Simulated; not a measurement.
Molecular dynamics of BH₄ClO₂ (part 1 of 4)

BH₄ClO₂, computed with RKS PBE0-D4/6-31G*.

It belongs to a series of runs on one base structure; here: dynamics from the highest image of the converged band. Figures and captions count atoms from 1; the log counts them from 0 in places.

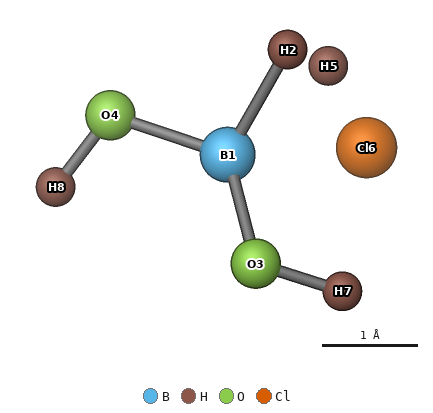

**Figure 1.** The structure as given in the input (ball-and-stick view, seen at a tilt; atoms are numbered from 1 in the order of the input). Bond lengths as drawn: B–H 1.35 Å, B–O 1.35 to 1.36 Å and H–O 0.96 to 0.97 Å.

### The input
```yaml
crystal:
  periodic: [false, false, false]
  atoms:
    - { symbol: B, position_ang: [-0.096934, -0.223992, -0.114507] }
    - { symbol: H, position_ang: [1.131876, -0.778623, -0.103245] }
    - { symbol: O, position_ang: [-0.407285, 0.489393, -1.226281] }
    - { symbol: O, position_ang: [-0.896235, -1.120065, 0.502798] }
    - { symbol: H, position_ang: [1.211999, -0.077681, 0.522626] }
    - { symbol: Cl, position_ang: [0.764335, 1.298804, 1.35179] }
    - { symbol: H, position_ang: [0.118258, 1.291867, -1.329476] }
    - { symbol: H, position_ang: [-1.826013, -0.879802, 0.396196] }
basis:
  gaussian: { orbitals: "6-31G*" }
hamiltonian:
  xc: pbe0
  dispersion: d4
md:
  timestep: 0.5
  n_steps: 200
  ensemble: nve
  temperature: 300.0
  initial_velocities: maxwell_boltzmann
  seed: 11862
```

Run on 1 thread of Intel Xeon @ 2.70GHz, 189 GiB of memory available, shared host.

Launched with:
```bash
dft run input.yaml --threads 1 --pin off --max-ram 2048MiB --backend cpu --events-out ev --progress --plain --runs-dir out
```

### Output
```
Engine: dft, x86_64-unknown-linux-gnu
Functional definition: PBE0
  parameter a = 0.25
  parameter kappa = 0.804
  parameter beta = 0.06672455060314922
  exchange = (1 - a)*pbe_x(kappa = kappa, mu = beta*pi^2/3) + a*exact_x
  correlation = pbe_c(beta = beta)
759 factors; integrals over basis functions are off by at most 4.4e-4 eV
mean field evaluation 1: about -17343.8234 eV, gradient 5.6e1 eV
mean field evaluation 2: about -17338.4837 eV, gradient 7.9e1 eV
mean field evaluation 4: about -17349.1537 eV, gradient 1.8e0 eV
mean field evaluation 8: about -17349.1790 eV, gradient 2.4e-2 eV
mean field -17349.17897044 eV, -637.5705674678 hartree, gradient 1.5e-5 eV, S^2 0.000000; 0 other end points of the search recorded, 0 dependent functions left out
the calculation of the forces begins
reference -17349.17898776 eV, -637.5705681041 hartree; 21, 21 occupied and 51, 51 virtual orbitals, 759 factors
md step     0: t =     0.00 fs  T =   300.0 K  F+E_penalty+E_count = -17349.28711619 eV  E_kin = 0.232668 eV  conserved = -17349.05444819 eV  (25 SCF iters)
these checks for a lower state are left out or cut short: starts, cluster_reference, orbital_swaps, neighbouring_geometries, increment
759 factors; integrals over basis functions are off by at most 4.5e-4 eV
mean field evaluation 16: about -17349.1580 eV, gradient 8.5e-1 eV
mean field -17349.17645636 eV, -637.5704750770 hartree, gradient 8.6e-6 eV, S^2 0.000000; 0 other end points of the search recorded, 0 dependent functions left out
the calculation of the forces begins
reference -17349.17647364 eV, -637.5704757120 hartree; 21, 21 occupied and 51, 51 virtual orbitals, 759 factors
md step     1: t =     0.50 fs  T =   296.9 K  F+E_penalty+E_count = -17349.28469447 eV  E_kin = 0.230298 eV  conserved = -17349.05439641 eV  (29 SCF iters, 3 dispersion substeps)
[... from here on the SCF iterations and repeated set-up lines of each step are left out, up to the last step ...]
md step     2: t =     1.00 fs  T =   288.6 K  F+E_penalty+E_count = -17349.27811233 eV  E_kin = 0.223815 eV  conserved = -17349.05429700 eV  (29 SCF iters, 3 dispersion substeps)
md step     3: t =     1.50 fs  T =   276.8 K  F+E_penalty+E_count = -17349.26886432 eV  E_kin = 0.214668 eV  conserved = -17349.05419610 eV  (29 SCF iters, 3 dispersion substeps)
md step     4: t =     2.00 fs  T =   263.5 K  F+E_penalty+E_count = -17349.25849787 eV  E_kin = 0.204362 eV  conserved = -17349.05413569 eV  (29 SCF iters, 3 dispersion substeps)
md step     5: t =     2.50 fs  T =   250.0 K  F+E_penalty+E_count = -17349.24798287 eV  E_kin = 0.193856 eV  conserved = -17349.05412733 eV  (29 SCF iters, 3 dispersion substeps)
md step     6: t =     3.00 fs  T =   236.4 K  F+E_penalty+E_count = -17349.23752399 eV  E_kin = 0.183375 eV  conserved = -17349.05414860 eV  (29 SCF iters, 3 dispersion substeps)
md step     7: t =     3.50 fs  T =   222.7 K  F+E_penalty+E_count = -17349.22688383 eV  E_kin = 0.172723 eV  conserved = -17349.05416120 eV  (29 SCF iters, 3 dispersion substeps)
md step     8: t =     4.00 fs  T =   208.6 K  F+E_penalty+E_count = -17349.21595197 eV  E_kin = 0.161815 eV  conserved = -17349.05413678 eV  (29 SCF iters, 3 dispersion substeps)
md step     9: t =     4.50 fs  T =   194.8 K  F+E_penalty+E_count = -17349.20517327 eV  E_kin = 0.151100 eV  conserved = -17349.05407321 eV  (29 SCF iters, 3 dispersion substeps)
md step    10: t =     5.00 fs  T =   182.6 K  F+E_penalty+E_count = -17349.19558747 eV  E_kin = 0.141594 eV  conserved = -17349.05399313 eV  (29 SCF iters, 3 dispersion substeps)
md step    11: t =     5.50 fs  T =   173.5 K  F+E_penalty+E_count = -17349.18848661 eV  E_kin = 0.134554 eV  conserved = -17349.05393253 eV  (29 SCF iters, 3 dispersion substeps)
md step    12: t =     6.00 fs  T =   168.8 K  F+E_penalty+E_count = -17349.18487163 eV  E_kin = 0.130948 eV  conserved = -17349.05392325 eV  (28 SCF iters, 3 dispersion substeps)
md step    13: t =     6.50 fs  T =   168.9 K  F+E_penalty+E_count = -17349.18495954 eV  E_kin = 0.130979 eV  conserved = -17349.05398033 eV  (29 SCF iters, 3 dispersion substeps)
md step    14: t =     7.00 fs  T =   172.6 K  F+E_penalty+E_count = -17349.18795747 eV  E_kin = 0.133865 eV  conserved = -17349.05409286 eV  (29 SCF iters, 3 dispersion substeps)
md step    15: t =     7.50 fs  T =   178.0 K  F+E_penalty+E_count = -17349.19225615 eV  E_kin = 0.138035 eV  conserved = -17349.05422079 eV  (29 SCF iters, 3 dispersion substeps)
md step    16: t =     8.00 fs  T =   182.8 K  F+E_penalty+E_count = -17349.19607720 eV  E_kin = 0.141775 eV  conserved = -17349.05430233 eV  (29 SCF iters, 3 dispersion substeps)
md step    17: t =     8.50 fs  T =   185.9 K  F+E_penalty+E_count = -17349.19843013 eV  E_kin = 0.144154 eV  conserved = -17349.05427646 eV  (25 SCF iters, 3 dispersion substeps)
md step    18: t =     9.00 fs  T =   188.1 K  F+E_penalty+E_count = -17349.20000638 eV  E_kin = 0.145885 eV  conserved = -17349.05412094 eV  (29 SCF iters, 3 dispersion substeps)
md step    19: t =     9.50 fs  T =   192.8 K  F+E_penalty+E_count = -17349.20343775 eV  E_kin = 0.149550 eV  conserved = -17349.05388790 eV  (30 SCF iters, 3 dispersion substeps)
md step    20: t =    10.00 fs  T =   204.7 K  F+E_penalty+E_count = -17349.21242805 eV  E_kin = 0.158728 eV  conserved = -17349.05369986 eV  (29 SCF iters, 3 dispersion substeps)
md step    21: t =    10.50 fs  T =   227.2 K  F+E_penalty+E_count = -17349.22987870 eV  E_kin = 0.176196 eV  conserved = -17349.05368249 eV  (28 SCF iters, 3 dispersion substeps)
md step    22: t =    11.00 fs  T =   260.7 K  F+E_penalty+E_count = -17349.25602828 eV  E_kin = 0.202156 eV  conserved = -17349.05387234 eV  (28 SCF iters, 3 dispersion substeps)
md step    23: t =    11.50 fs  T =   301.4 K  F+E_penalty+E_count = -17349.28794165 eV  E_kin = 0.233759 eV  conserved = -17349.05418249 eV  (29 SCF iters, 3 dispersion substeps)
md step    24: t =    12.00 fs  T =   343.5 K  F+E_penalty+E_count = -17349.32083040 eV  E_kin = 0.266369 eV  conserved = -17349.05446185 eV  (29 SCF iters, 3 dispersion substeps)
md step    25: t =    12.50 fs  T =   381.3 K  F+E_penalty+E_count = -17349.35034640 eV  E_kin = 0.295756 eV  conserved = -17349.05459071 eV  (29 SCF iters, 3 dispersion substeps)
md step    26: t =    13.00 fs  T =   412.5 K  F+E_penalty+E_count = -17349.37444367 eV  E_kin = 0.319909 eV  conserved = -17349.05453443 eV  (29 SCF iters, 3 dispersion substeps)
md step    27: t =    13.50 fs  T =   437.9 K  F+E_penalty+E_count = -17349.39396228 eV  E_kin = 0.339624 eV  conserved = -17349.05433819 eV  (29 SCF iters, 3 dispersion substeps)
md step    28: t =    14.00 fs  T =   461.4 K  F+E_penalty+E_count = -17349.41196621 eV  E_kin = 0.357878 eV  conserved = -17349.05408839 eV  (28 SCF iters, 3 dispersion substeps)
md step    29: t =    14.50 fs  T =   488.0 K  F+E_penalty+E_count = -17349.43237917 eV  E_kin = 0.378503 eV  conserved = -17349.05387567 eV  (28 SCF iters, 3 dispersion substeps)
md step    30: t =    15.00 fs  T =   521.9 K  F+E_penalty+E_count = -17349.45852699 eV  E_kin = 0.404756 eV  conserved = -17349.05377131 eV  (29 SCF iters, 3 dispersion substeps)
md step    31: t =    15.50 fs  T =   565.0 K  F+E_penalty+E_count = -17349.49202418 eV  E_kin = 0.438207 eV  conserved = -17349.05381726 eV  (28 SCF iters, 3 dispersion substeps)
md step    32: t =    16.00 fs  T =   616.5 K  F+E_penalty+E_count = -17349.53215798 eV  E_kin = 0.478136 eV  conserved = -17349.05402200 eV  (28 SCF iters, 3 dispersion substeps)
md step    33: t =    16.50 fs  T =   672.4 K  F+E_penalty+E_count = -17349.57579943 eV  E_kin = 0.521454 eV  conserved = -17349.05434534 eV  (28 SCF iters, 3 dispersion substeps)
md step    34: t =    17.00 fs  T =   726.5 K  F+E_penalty+E_count = -17349.61808455 eV  E_kin = 0.563408 eV  conserved = -17349.05467658 eV  (28 SCF iters, 3 dispersion substeps)
md step    35: t =    17.50 fs  T =   772.8 K  F+E_penalty+E_count = -17349.65421127 eV  E_kin = 0.599373 eV  conserved = -17349.05483868 eV  (26 SCF iters, 3 dispersion substeps)
md step    36: t =    18.00 fs  T =   809.1 K  F+E_penalty+E_count = -17349.68217471 eV  E_kin = 0.627510 eV  conserved = -17349.05466466 eV  (28 SCF iters, 3 dispersion substeps)
md step    37: t =    18.50 fs  T =   839.3 K  F+E_penalty+E_count = -17349.70511520 eV  E_kin = 0.650950 eV  conserved = -17349.05416558 eV  (28 SCF iters, 3 dispersion substeps)
md step    38: t =    19.00 fs  T =   873.1 K  F+E_penalty+E_count = -17349.73082302 eV  E_kin = 0.677169 eV  conserved = -17349.05365420 eV  (28 SCF iters, 3 dispersion substeps)
md step    39: t =    19.50 fs  T =   919.8 K  F+E_penalty+E_count = -17349.76692929 eV  E_kin = 0.713367 eV  conserved = -17349.05356188 eV  (28 SCF iters, 3 dispersion substeps)
md step    40: t =    20.00 fs  T =   980.8 K  F+E_penalty+E_count = -17349.81470433 eV  E_kin = 0.760704 eV  conserved = -17349.05400059 eV  (28 SCF iters, 3 dispersion substeps)
md step    41: t =    20.50 fs  T =  1048.2 K  F+E_penalty+E_count = -17349.86756596 eV  E_kin = 0.812947 eV  conserved = -17349.05461909 eV  (29 SCF iters, 3 dispersion substeps)
md step    42: t =    21.00 fs  T =  1110.5 K  F+E_penalty+E_count = -17349.91620317 eV  E_kin = 0.861234 eV  conserved = -17349.05496948 eV  (28 SCF iters, 3 dispersion substeps)
md step    43: t =    21.50 fs  T =  1160.9 K  F+E_penalty+E_count = -17349.95522242 eV  E_kin = 0.900336 eV  conserved = -17349.05488599 eV  (28 SCF iters, 3 dispersion substeps)
md step    44: t =    22.00 fs  T =  1200.9 K  F+E_penalty+E_count = -17349.98583120 eV  E_kin = 0.931331 eV  conserved = -17349.05449987 eV  (28 SCF iters, 3 dispersion substeps)
md step    45: t =    22.50 fs  T =  1237.8 K  F+E_penalty+E_count = -17350.01401442 eV  E_kin = 0.959964 eV  conserved = -17349.05405072 eV  (29 SCF iters, 3 dispersion substeps)
md step    46: t =    23.00 fs  T =  1280.5 K  F+E_penalty+E_count = -17350.04683355 eV  E_kin = 0.993092 eV  conserved = -17349.05374119 eV  (29 SCF iters, 3 dispersion substeps)
md step    47: t =    23.50 fs  T =  1335.2 K  F+E_penalty+E_count = -17350.08920753 eV  E_kin = 1.035518 eV  conserved = -17349.05368985 eV  (29 SCF iters, 3 dispersion substeps)
md step    48: t =    24.00 fs  T =  1403.0 K  F+E_penalty+E_count = -17350.14203272 eV  E_kin = 1.088100 eV  conserved = -17349.05393314 eV  (29 SCF iters, 3 dispersion substeps)
md step    49: t =    24.50 fs  T =  1479.2 K  F+E_penalty+E_count = -17350.20160197 eV  E_kin = 1.147193 eV  conserved = -17349.05440937 eV  (29 SCF iters, 3 dispersion substeps)
md step    50: t =    25.00 fs  T =  1554.6 K  F+E_penalty+E_count = -17350.26060926 eV  E_kin = 1.205685 eV  conserved = -17349.05492400 eV  (29 SCF iters, 3 dispersion substeps)
md step    51: t =    25.50 fs  T =  1619.6 K  F+E_penalty+E_count = -17350.31129561 eV  E_kin = 1.256125 eV  conserved = -17349.05517099 eV  (29 SCF iters, 3 dispersion substeps)
md step    52: t =    26.00 fs  T =  1670.1 K  F+E_penalty+E_count = -17350.35016827 eV  E_kin = 1.295262 eV  conserved = -17349.05490656 eV  (29 SCF iters, 3 dispersion substeps)
md step    53: t =    26.50 fs  T =  1711.3 K  F+E_penalty+E_count = -17350.38143618 eV  E_kin = 1.327188 eV  conserved = -17349.05424837 eV  (29 SCF iters, 3 dispersion substeps)
md step    54: t =    27.00 fs  T =  1755.1 K  F+E_penalty+E_count = -17350.41492895 eV  E_kin = 1.361177 eV  conserved = -17349.05375218 eV  (25 SCF iters, 3 dispersion substeps)
md step    55: t =    27.50 fs  T =  1810.3 K  F+E_penalty+E_count = -17350.45794359 eV  E_kin = 1.404034 eV  conserved = -17349.05391000 eV  (29 SCF iters, 3 dispersion substeps)
md step    56: t =    28.00 fs  T =  1874.4 K  F+E_penalty+E_count = -17350.50829269 eV  E_kin = 1.453717 eV  conserved = -17349.05457597 eV  (29 SCF iters, 3 dispersion substeps)
md step    57: t =    28.50 fs  T =  1935.6 K  F+E_penalty+E_count = -17350.55632813 eV  E_kin = 1.501158 eV  conserved = -17349.05516997 eV  (29 SCF iters, 3 dispersion substeps)
md step    58: t =    29.00 fs  T =  1983.0 K  F+E_penalty+E_count = -17350.59324436 eV  E_kin = 1.537927 eV  conserved = -17349.05531706 eV  (29 SCF iters, 3 dispersion substeps)
md step    59: t =    29.50 fs  T =  2013.7 K  F+E_penalty+E_count = -17350.61682456 eV  E_kin = 1.561766 eV  conserved = -17349.05505842 eV  (29 SCF iters, 3 dispersion substeps)
md step    60: t =    30.00 fs  T =  2032.7 K  F+E_penalty+E_count = -17350.63114834 eV  E_kin = 1.576511 eV  conserved = -17349.05463756 eV  (29 SCF iters, 3 dispersion substeps)
md step    61: t =    30.50 fs  T =  2048.4 K  F+E_penalty+E_count = -17350.64296599 eV  E_kin = 1.588684 eV  conserved = -17349.05428232 eV  (29 SCF iters, 3 dispersion substeps)
md step    62: t =    31.00 fs  T =  2068.1 K  F+E_penalty+E_count = -17350.65806016 eV  E_kin = 1.603927 eV  conserved = -17349.05413347 eV  (29 SCF iters, 3 dispersion substeps)
md step    63: t =    31.50 fs  T =  2094.9 K  F+E_penalty+E_count = -17350.67894156 eV  E_kin = 1.624692 eV  conserved = -17349.05424923 eV  (29 SCF iters, 3 dispersion substeps)
md step    64: t =    32.00 fs  T =  2126.6 K  F+E_penalty+E_count = -17350.70390076 eV  E_kin = 1.649302 eV  conserved = -17349.05459914 eV  (29 SCF iters, 3 dispersion substeps)
md step    65: t =    32.50 fs  T =  2156.5 K  F+E_penalty+E_count = -17350.72753156 eV  E_kin = 1.672506 eV  conserved = -17349.05502588 eV  (29 SCF iters, 3 dispersion substeps)
md step    66: t =    33.00 fs  T =  2176.6 K  F+E_penalty+E_count = -17350.74329749 eV  E_kin = 1.688050 eV  conserved = -17349.05524755 eV  (29 SCF iters, 3 dispersion substeps)
md step    67: t =    33.50 fs  T =  2182.8 K  F+E_penalty+E_count = -17350.74789894 eV  E_kin = 1.692889 eV  conserved = -17349.05501010 eV  (29 SCF iters, 3 dispersion substeps)
md step    68: t =    34.00 fs  T =  2179.7 K  F+E_penalty+E_count = -17350.74489117 eV  E_kin = 1.690501 eV  conserved = -17349.05438977 eV  (29 SCF iters, 3 dispersion substeps)
md step    69: t =    34.50 fs  T =  2178.2 K  F+E_penalty+E_count = -17350.74325966 eV  E_kin = 1.689360 eV  conserved = -17349.05389961 eV  (29 SCF iters, 3 dispersion substeps)
md step    70: t =    35.00 fs  T =  2186.7 K  F+E_penalty+E_count = -17350.74993651 eV  E_kin = 1.695923 eV  conserved = -17349.05401395 eV  (29 SCF iters, 3 dispersion substeps)
md step    71: t =    35.50 fs  T =  2203.0 K  F+E_penalty+E_count = -17350.76315001 eV  E_kin = 1.708562 eV  conserved = -17349.05458818 eV  (29 SCF iters, 3 dispersion substeps)
md step    72: t =    36.00 fs  T =  2217.0 K  F+E_penalty+E_count = -17350.77444739 eV  E_kin = 1.719390 eV  conserved = -17349.05505705 eV  (25 SCF iters, 3 dispersion substeps)
md step    73: t =    36.50 fs  T =  2219.9 K  F+E_penalty+E_count = -17350.77674225 eV  E_kin = 1.721652 eV  conserved = -17349.05509022 eV  (29 SCF iters, 3 dispersion substeps)
md step    74: t =    37.00 fs  T =  2210.8 K  F+E_penalty+E_count = -17350.76938906 eV  E_kin = 1.714596 eV  conserved = -17349.05479284 eV  (29 SCF iters, 3 dispersion substeps)
md step    75: t =    37.50 fs  T =  2195.3 K  F+E_penalty+E_count = -17350.75701805 eV  E_kin = 1.702593 eV  conserved = -17349.05442546 eV  (29 SCF iters, 3 dispersion substeps)
md step    76: t =    38.00 fs  T =  2180.8 K  F+E_penalty+E_count = -17350.74554962 eV  E_kin = 1.691354 eV  conserved = -17349.05419526 eV  (29 SCF iters, 3 dispersion substeps)
md step    77: t =    38.50 fs  T =  2172.3 K  F+E_penalty+E_count = -17350.73891621 eV  E_kin = 1.684732 eV  conserved = -17349.05418406 eV  (28 SCF iters, 3 dispersion substeps)
md step    78: t =    39.00 fs  T =  2170.4 K  F+E_penalty+E_count = -17350.73763887 eV  E_kin = 1.683246 eV  conserved = -17349.05439262 eV  (29 SCF iters, 3 dispersion substeps)
md step    79: t =    39.50 fs  T =  2171.3 K  F+E_penalty+E_count = -17350.73874283 eV  E_kin = 1.683981 eV  conserved = -17349.05476158 eV  (29 SCF iters, 3 dispersion substeps)
md step    80: t =    40.00 fs  T =  2168.2 K  F+E_penalty+E_count = -17350.73672350 eV  E_kin = 1.681582 eV  conserved = -17349.05514122 eV  (29 SCF iters, 3 dispersion substeps)
md step    81: t =    40.50 fs  T =  2154.2 K  F+E_penalty+E_count = -17350.72598570 eV  E_kin = 1.670701 eV  conserved = -17349.05528486 eV  (29 SCF iters, 3 dispersion substeps)
md step    82: t =    41.00 fs  T =  2127.1 K  F+E_penalty+E_count = -17350.70465342 eV  E_kin = 1.649673 eV  conserved = -17349.05498002 eV  (29 SCF iters, 3 dispersion substeps)
md step    83: t =    41.50 fs  T =  2093.0 K  F+E_penalty+E_count = -17350.67754005 eV  E_kin = 1.623213 eV  conserved = -17349.05432715 eV  (29 SCF iters, 3 dispersion substeps)
md step    84: t =    42.00 fs  T =  2063.6 K  F+E_penalty+E_count = -17350.65431010 eV  E_kin = 1.600465 eV  conserved = -17349.05384495 eV  (29 SCF iters, 3 dispersion substeps)
md step    85: t =    42.50 fs  T =  2047.4 K  F+E_penalty+E_count = -17350.64186487 eV  E_kin = 1.587863 eV  conserved = -17349.05400188 eV  (28 SCF iters, 3 dispersion substeps)
md step    86: t =    43.00 fs  T =  2041.3 K  F+E_penalty+E_count = -17350.63775771 eV  E_kin = 1.583116 eV  conserved = -17349.05464184 eV  (29 SCF iters, 3 dispersion substeps)
md step    87: t =    43.50 fs  T =  2033.9 K  F+E_penalty+E_count = -17350.63254134 eV  E_kin = 1.577398 eV  conserved = -17349.05514313 eV  (29 SCF iters, 3 dispersion substeps)
md step    88: t =    44.00 fs  T =  2015.9 K  F+E_penalty+E_count = -17350.61860973 eV  E_kin = 1.563486 eV  conserved = -17349.05512418 eV  (28 SCF iters, 3 dispersion substeps)
md step    89: t =    44.50 fs  T =  1987.4 K  F+E_penalty+E_count = -17350.59599699 eV  E_kin = 1.541315 eV  conserved = -17349.05468187 eV  (29 SCF iters, 3 dispersion substeps)
md step    90: t =    45.00 fs  T =  1956.1 K  F+E_penalty+E_count = -17350.57124256 eV  E_kin = 1.517089 eV  conserved = -17349.05415355 eV  (25 SCF iters, 3 dispersion substeps)
md step    91: t =    45.50 fs  T =  1932.4 K  F+E_penalty+E_count = -17350.55249708 eV  E_kin = 1.498682 eV  conserved = -17349.05381460 eV  (29 SCF iters, 3 dispersion substeps)
md step    92: t =    46.00 fs  T =  1923.0 K  F+E_penalty+E_count = -17350.54515423 eV  E_kin = 1.491363 eV  conserved = -17349.05379101 eV  (29 SCF iters, 3 dispersion substeps)
md step    93: t =    46.50 fs  T =  1928.5 K  F+E_penalty+E_count = -17350.54975750 eV  E_kin = 1.495684 eV  conserved = -17349.05407370 eV  (29 SCF iters, 3 dispersion substeps)
md step    94: t =    47.00 fs  T =  1943.8 K  F+E_penalty+E_count = -17350.56206590 eV  E_kin = 1.507510 eV  conserved = -17349.05455583 eV  (29 SCF iters, 3 dispersion substeps)
md step    95: t =    47.50 fs  T =  1959.5 K  F+E_penalty+E_count = -17350.57474484 eV  E_kin = 1.519705 eV  conserved = -17349.05503934 eV  (29 SCF iters, 3 dispersion substeps)
md step    96: t =    48.00 fs  T =  1966.7 K  F+E_penalty+E_count = -17350.58055312 eV  E_kin = 1.525302 eV  conserved = -17349.05525071 eV  (29 SCF iters, 3 dispersion substeps)
md step    97: t =    48.50 fs  T =  1961.9 K  F+E_penalty+E_count = -17350.57657311 eV  E_kin = 1.521602 eV  conserved = -17349.05497096 eV  (29 SCF iters, 3 dispersion substeps)
md step    98: t =    49.00 fs  T =  1950.8 K  F+E_penalty+E_count = -17350.56727920 eV  E_kin = 1.512974 eV  conserved = -17349.05430492 eV  (29 SCF iters, 3 dispersion substeps)
md step    99: t =    49.50 fs  T =  1945.5 K  F+E_penalty+E_count = -17350.56260546 eV  E_kin = 1.508815 eV  conserved = -17349.05379054 eV  (29 SCF iters, 3 dispersion substeps)
```

The PBE0-D4/6-31G* dynamics run behind this (8 atoms in its input) took 11 min of wall time on one thread of Intel Xeon at 2.7 GHz. The machine was shared, so the time is rough. The program was a development build.
